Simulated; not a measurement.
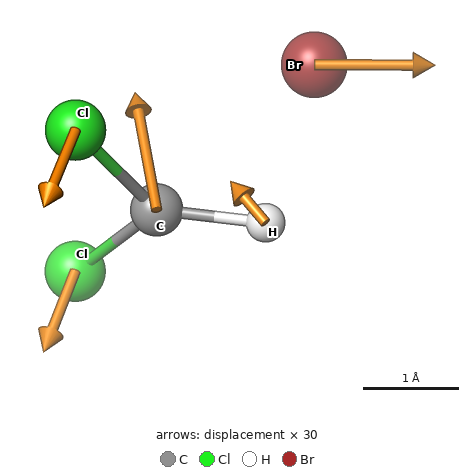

A constrained relaxation of CHBrCl$_{2}$. The starting structure is drawn; orange arrows show the displacements, 30 times their true length. The two geometries are superimposed by the best rigid fit.

Style: ball-and-stick. Shown from a free direction.

The reaction that was planned forms C1–H4, C1–Br5 and breaks H4–Br5 (atoms numbered from 1 in input order).

All numbers below come from RKS PBE0-D4/def2-SVP. Settings: held fixed: the distance between atoms 1 (C) and 4 (H), the distance between atoms 1 (C) and 5 (Br), the distance between atoms 4 (H) and 5 (Br), counting from 1; force threshold 0.08 eV/Å; at most 120 steps.

What happened in the run?

The optimiser took 5 steps. The C atom moves most after the best rigid fit: 0.050 Å. By element the largest moves are C 0.050 Å, Br 0.043 Å, Cl 0.036 Å, H 0.021 Å. Near-neighbour distances that change, for instance: Br–Cl 3.346 → 3.405 Å. The run took of the order of 50 core-seconds on a shared host.
